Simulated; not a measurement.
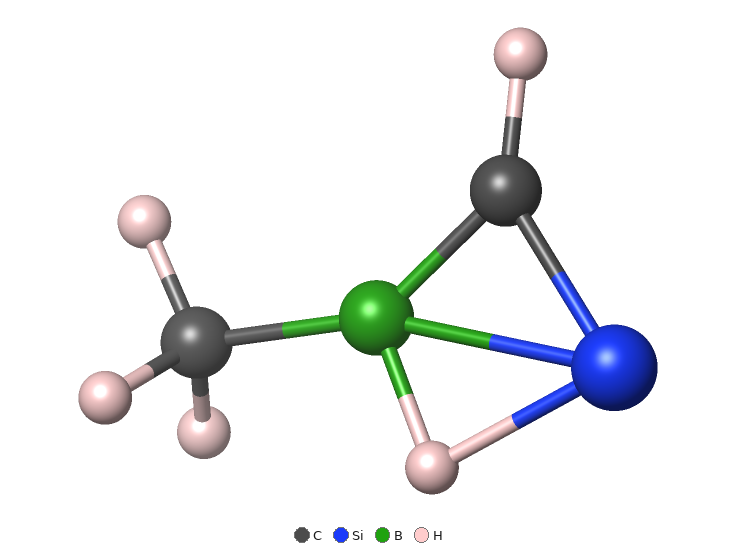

The computed structure is the end point of a PBE0-D4/def2-TZVP optimisation. No frequency run is at hand to confirm it as a minimum. Level of theory: RKS PBE0-D4/def2-TZVPP.

Question: Give the HOMO energy (Kohn–Sham orbital) at this level.

Answer: −6.93 eV.

Question: Give the dispersion correction at this level.

Answer: −14.5 kJ/mol.

Question: Estimate the HOMO–LUMO gap.

Answer: 5.50 eV.

Time and hardware: the PBE0-D4/def2-TZVPP run behind this (9 atoms in its input) needed 2.5 s (wall time) on 2 threads of Arm Neoverse V2. The host was shared, and the program was a development build.
